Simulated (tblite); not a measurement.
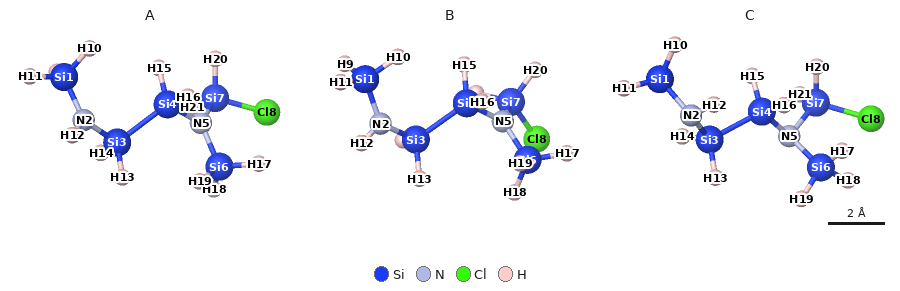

3 geometries from one relaxation of Si5N2H13Cl, in shuffled order. A ball-and-stick model, seen from a free direction.

All numbers below come from GFN2-xTB geometry optimisation, gas phase (tblite). 

Put them in the order of the run, from the start to the converged end.

Answer. C, A, B. They are steps 0, 115, 282, at +132.8 kJ/mol, +5.18 kJ/mol relative to the last. The atom that moves furthest after the best rigid fit is H12 (2.62 Å). By element the largest moves are H 2.62 Å, Cl 1.74 Å, N 0.98 Å, Si 0.58 Å. Near-neighbour distances that change, for instance: Si6–Cl8 3.142 → 3.345 Å, Si7–Cl8 2.095 → 2.004 Å, Si1–N2 1.813 → 1.733 Å, Si3–Si4 2.219 → 2.296 Å. Among the angles between lasting bonds that change: Si1–N2–Si3 110.9° → 130.6°, Si6–N5–Si7 107.4° → 121.2°, Si4–N5–Si7 107.1° → 118.3°. After 282 geometry steps the energy has fallen by 132.8 kJ/mol. Cost: 4.3 s on 1 thread of Arm Neoverse V1, with other jobs on the host.
